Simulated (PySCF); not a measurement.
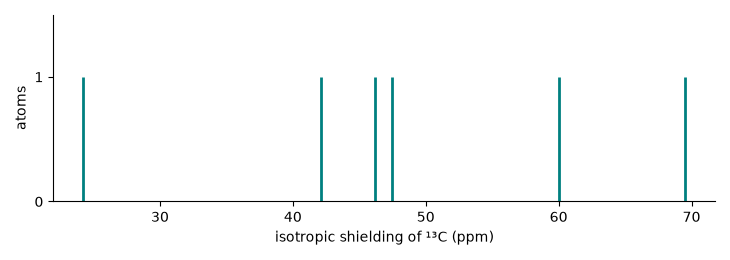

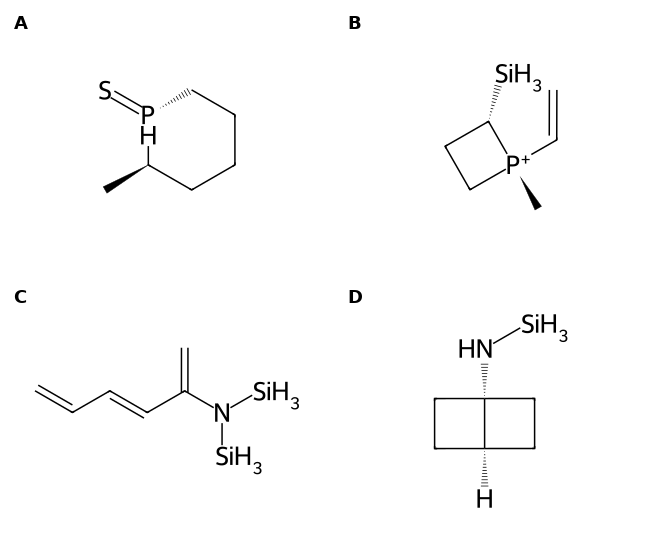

The sticks are computed shieldings of one of the molecules, for one fixed geometry (GFN2-xTB) with near-equal lines merged to their mean. Low shielding means a high chemical shift. Method: GIAO PBE0/pcSseg-1 NMR shielding, non-relativistic, gas phase (PySCF 2.14.0).

Match the spectrum to a structure.

C, `C=C/C=C/C(=C)N([SiH3])[SiH3]`. Its 6 C atoms give lines at 24.2, 42.1, 46.2, 47.5, 60.0, 69.5 ppm.

The geometry is semi-empirical. Around P, Si such bond lengths and angles can be off by a tenth of an ångström or more and by several degrees, and values that hang on the shape move with them.

Time and hardware: 4 timed runs behind this (PBE0/pcSseg-1 NMR shielding; inputs of 21 to 22 atoms) took 63 to 99 s of wall time each, on one thread of Arm Neoverse N1. The hosts were shared with other jobs, which can slow a run.
